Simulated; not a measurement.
# STM images of two layers of 1T-HgI₂

Constant-current images of two layers of 1T-HgI₂, simulated with LDA, 18 × 18 k-points in the plane, at a sample bias of −1.5 V and +1.5 V. Heights count from the topmost atom.

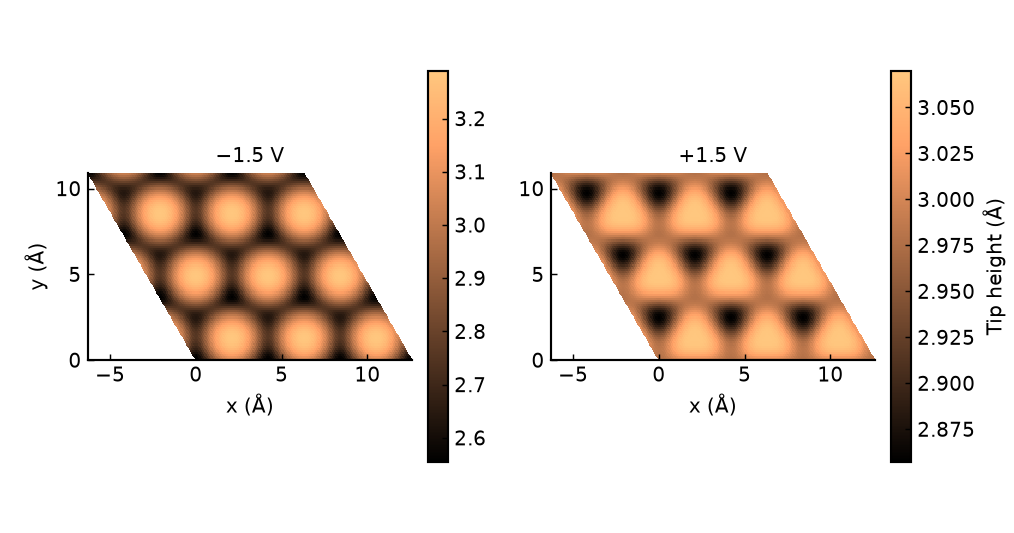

At −1.5 V, where electrons tunnel out of filled states of the sample, the tip stands highest over an I atom of the outermost layer, and its height varies by 0.74 Å. At +1.5 V, where electrons tunnel into empty states of the sample, the tip stands highest over an I atom of the outermost layer, and its height varies by 0.21 Å. Both polarities show the maximum at the same kind of site. The images rest on the density of states at the tip's centre (Tersoff–Hamann), without a real tip's shape or forces. Whether such a sheet can be made isn't tested here.

Run time: 2.3 min on 2 threads of Arm Neoverse N1, shared host (SCF and DOS, LDA, HgI2, 6 atoms, k-mesh 18×18×1, cutoff 420 eV).
